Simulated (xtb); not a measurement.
**C2H7Ge (SMILES C[CH][GeH3]): GFN2-xTB**

Aim: the vertical ionisation energy of C2H7Ge at GFN2-xTB, from 2 runs. 

Program for the calculation: xtb 6.7.1.

4 further runs of the same task are left out: 4 set aside as unsound or not needed.

### 1 The system as given

C2H7Ge: 10 atoms, total charge 0, spin state doublet. SMILES: `C[CH][GeH3]`. Geometry: a GFN2-xTB relaxation, a rough one for these elements and not checked as a minimum.

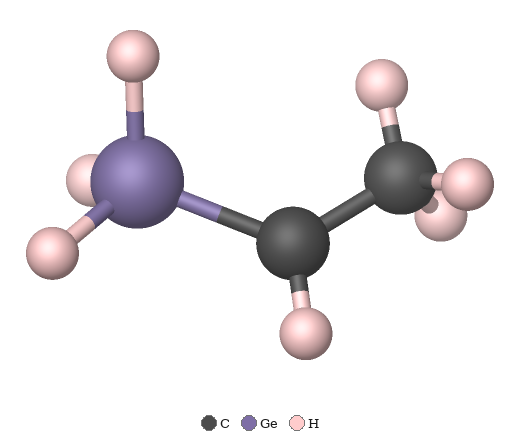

Viewed from a chosen angle; carbon dark grey, germanium purple, hydrogen pink.

### 2 Energy and gradient at GFN2-xTB

The input, input.xyz:

```xyz
10
C2H7Ge
C     -1.043600     0.807120    -0.700140
C     -0.413560    -0.465250    -0.285070
Ge     1.177440    -0.580880     0.761890
H     -1.295580     0.791540    -1.763930
H     -0.390900     1.655480    -0.502300
H     -1.986070     0.968740    -0.165510
H     -0.951360    -1.364640    -0.547220
H      1.763280    -1.950780     0.681590
H      0.952260    -0.284240     2.219100
H      2.188090     0.422910     0.301590
```

Command:

```console
xtb input.xyz --grad --gfn2 --uhf 1 --parallel 1 > input.out 2> xtb.err
```

The program printed:

```text
* xtb version 6.7.1
   ID    Z sym.   atoms
    1    6 C      1, 2
    2   32 Ge     3
    3    1 H      4-10

           -------------------------------------------------
          |                Calculation Setup                |
           -------------------------------------------------

          program call               : xtb input.xyz --grad --gfn2 --uhf 1 --parallel 1
          coordinate file            : input.xyz
          omp threads                :                     1

           -------------------------------------------------
          |                 G F N 2 - x T B                 |
           -------------------------------------------------

      * Hamiltonian:
        H0-scaling (s, p, d)           1.850000    2.230000    2.230000
        zeta-weighting                 0.500000
      * Dispersion:
        s8                             2.700000
        a1                             0.520000
        a2                             5.000000
        s9                             5.000000
      * Repulsion:
        kExp                           1.500000    1.000000
        rExp                           1.000000
      * Coulomb:
        alpha                          2.000000
        third order                    shell-resolved
        anisotropic                    true
        a3                             3.000000
        a5                             4.000000
        cn-shift                       1.200000
        cn-exp                         4.000000
        max-rad                        5.000000

          ...................................................
          :                      SETUP                      :
          :.................................................:
          :  # basis functions                  25          :
          :  # atomic orbitals                  24          :
          :  # shells                           14          :
          :  # electrons                        19          :
          :  max. iterations                   250          :
          :  Hamiltonian                  GFN2-xTB          :
          :  restarted?                      false          :
          :  GBSA solvation                  false          :
          :  PC potential                    false          :
          :  electronic temp.          300.0000000     K    :
          :  accuracy                    1.0000000          :
          :  -> integral cutoff          0.2500000E+02      :
          :  -> integral neglect         0.1000000E-07      :
          :  -> SCF convergence          0.1000000E-05 Eh   :
          :  -> wf. convergence          0.1000000E-03 e    :
          :  Broyden damping             0.4000000          :
          :  net charge                          0          :
          :  unpaired electrons                  1          :
          ...................................................

 iter      E             dE          RMSdq      gap      omega  full diag
   1     -9.7108388 -0.971084E+01  0.469E+00    4.40       0.0  T
   2     -9.7423947 -0.315559E-01  0.497E+00    7.06       1.0  T
   3     -9.7957115 -0.533168E-01  0.193E+00    6.01       1.0  T
   4     -9.7901132  0.559830E-02  0.157E+00    6.33       1.0  T
   5     -9.7962228 -0.610968E-02  0.148E-01    6.00       1.0  T
   6     -9.7962496 -0.267622E-04  0.506E-02    5.97       1.0  T
   7     -9.7962544 -0.474646E-05  0.193E-02    5.96       1.6  T
   8     -9.7962550 -0.640333E-06  0.358E-03    5.96       8.8  T
   9     -9.7962550 -0.537230E-08  0.917E-04    5.96      34.5  T
  10     -9.7962550 -0.105067E-08  0.146E-04    5.96     216.8  T

   *** convergence criteria satisfied after 10 iterations ***

         #    Occupation            Energy/Eh            Energy/eV
      -------------------------------------------------------------
         1        2.0000           -0.6200658             -16.8728
       ...           ...                  ...                  ...
         4        2.0000           -0.4969796             -13.5235
         5        2.0000           -0.4892713             -13.3137
         6        2.0000           -0.4643053             -12.6344
         7        2.0000           -0.4306767             -11.7193
         8        2.0000           -0.4287657             -11.6673
         9        2.0000           -0.4163225             -11.3287
        10        1.0000           -0.3231389              -8.7931 (HOMO)
        11                         -0.1039512              -2.8287 (LUMO)
        12                         -0.0967365              -2.6323
        13                         -0.0838044              -2.2804
        14                          0.0337892               0.9195
        15                          0.0429320               1.1682
       ...                                ...                  ...
        24                          1.1253246              30.6216
      -------------------------------------------------------------
                  HL-Gap            0.2191877 Eh            5.9644 eV
             Fermi-level           -0.2916378 Eh           -7.9359 eV

 SCC (total)                   0 d,  0 h,  0 min,  0.005 sec
 SCC setup                      ...        0 min,  0.000 sec (  1.773%)
 Dispersion                     ...        0 min,  0.000 sec (  0.960%)
 classical contributions        ...        0 min,  0.000 sec (  0.375%)
 integral evaluation            ...        0 min,  0.001 sec ( 13.501%)
 iterations                     ...        0 min,  0.003 sec ( 51.535%)
 molecular gradient             ...        0 min,  0.001 sec ( 29.030%)
 printout                       ...        0 min,  0.000 sec (  2.580%)

         :::::::::::::::::::::::::::::::::::::::::::::::::::::
         ::                     SUMMARY                     ::
         :::::::::::::::::::::::::::::::::::::::::::::::::::::
         :: total energy              -9.679489943155 Eh    ::
         :: gradient norm              0.000223077682 Eh/a0 ::
         :: HOMO-LUMO gap              5.964400449078 eV    ::
         ::.................................................::
         :: SCC energy                -9.796252225437 Eh    ::
         :: -> isotropic ES            0.000434102702 Eh    ::
         :: -> anisotropic ES          0.002389214244 Eh    ::
         :: -> anisotropic XC          0.005794563350 Eh    ::
         :: -> dispersion             -0.004391070481 Eh    ::
         :: repulsion energy           0.116762282282 Eh    ::
         :: add. restraining           0.000000000000 Eh    ::
         :: total charge               0.000000000000 e     ::
         :::::::::::::::::::::::::::::::::::::::::::::::::::::

           -------------------------------------------------
          |                Property Printout                |
           -------------------------------------------------

    * Orbital Energies and Occupations

         #    Occupation            Energy/Eh            Energy/eV
      -------------------------------------------------------------
         1        2.0000           -0.6200658             -16.8728
         2        2.0000           -0.6040916             -16.4382
         3        2.0000           -0.5476359             -14.9019
         4        2.0000           -0.4969796             -13.5235
         5        2.0000           -0.4892713             -13.3137
         6        2.0000           -0.4643053             -12.6344
         7        2.0000           -0.4306767             -11.7193
         8        2.0000           -0.4287657             -11.6673
         9        2.0000           -0.4163225             -11.3287
        10        1.0000           -0.3231389              -8.7931 (HOMO)
        11                         -0.1039512              -2.8287 (LUMO)
        12                         -0.0967365              -2.6323
        13                         -0.0838044              -2.2804
        14                          0.0337892               0.9195
        15                          0.0429320               1.1682
        16                          0.0612181               1.6658
        17                          0.1659247               4.5150
        18                          0.1986243               5.4048
        19                          0.2104506               5.7267
        20                          0.2335514               6.3553
        21                          0.3071026               8.3567
       ...                                ...                  ...
        24                          1.1253246              30.6216
      -------------------------------------------------------------
                  HL-Gap            0.2191877 Eh            5.9644 eV
             Fermi-level           -0.2916378 Eh           -7.9359 eV

     #   Z          covCN         q      C6AA      α(0)
     1   6 C        3.759    -0.093    22.328     6.737
     2   6 C        2.799    -0.087    30.175     8.999
     3  32 Ge       3.719     0.081   170.225    23.424
     4   1 H        0.924     0.052     2.300     2.372
     5   1 H        0.925     0.045     2.385     2.415
     6   1 H        0.924     0.056     2.247     2.344
     7   1 H        0.926     0.034     2.532     2.488
     8   1 H        0.940    -0.030     3.627     2.977
     9   1 H        0.937    -0.027     3.567     2.953
    10   1 H        0.939    -0.030     3.641     2.983

 Mol. C6AA /au·bohr⁶  :       1225.085493
 Mol. C8AA /au·bohr⁸  :      48666.987206
 Mol. α(0) /au        :         57.691605

Wiberg/Mayer (AO) data.
largest (>0.10) Wiberg bond orders for each atom

 ---------------------------------------------------------------------------
     #   Z sym  total        # sym  WBO       # sym  WBO       # sym  WBO
 ---------------------------------------------------------------------------
     1   6 C    3.997 --     2 C    1.107     5 H    0.982     4 H    0.953
                             6 H    0.940
     2   6 C    3.375 --     1 C    1.107     3 Ge   1.064     7 H    0.969
     3  32 Ge   3.684 --     2 C    1.064     8 H    0.868    10 H    0.863
                             9 H    0.850
     4   1 H    0.996 --     1 C    0.953
     5   1 H    0.998 --     1 C    0.982
     6   1 H    0.995 --     1 C    0.940
     7   1 H    0.999 --     2 C    0.969
     8   1 H    0.999 --     3 Ge   0.868
     9   1 H    0.998 --     3 Ge   0.850
    10   1 H    0.999 --     3 Ge   0.863
 ---------------------------------------------------------------------------

Topologies differ in total number of bonds
Writing topology from bond orders to xtbtopo.mol

molecular dipole:
                 x           y           z       tot (Debye)
 q only:       -0.271       0.178      -0.148
   full:       -0.473       0.211      -0.241       1.452
molecular quadrupole (traceless):
                xx          xy          yy          xz          yz          zz
 q only:        0.055      -0.311       0.157       0.239      -0.189      -0.212
  q+dip:       -0.248       0.325       0.617       0.108       0.149      -0.369
   full:       -0.119       0.010       0.543      -0.071      -0.007      -0.424

           -------------------------------------------------
          | TOTAL ENERGY               -9.679489943155 Eh   |
          | GRADIENT NORM               0.000223077682 Eh/α |
          | HOMO-LUMO GAP               5.964400449078 eV   |
           -------------------------------------------------

------------------------------------------------------------------------
------------------------------------------------------------------------
 total:
 * wall-time:     0 d,  0 h,  0 min,  0.015 sec
 *  cpu-time:     0 d,  0 h,  0 min,  0.015 sec
 * ratio c/w:     0.999 speedup
 SCF:
 * wall-time:     0 d,  0 h,  0 min,  0.005 sec
 *  cpu-time:     0 d,  0 h,  0 min,  0.005 sec
 * ratio c/w:     1.000 speedup
```

Standard error:

```text
normal termination of xtb
```

Run time: 0.043 s. Hardware: 1 thread of Intel Xeon Platinum 8259CL at 2.50GHz (Skylake/Cascade Lake), shared host.

(Part 1 of 2 ends here.)
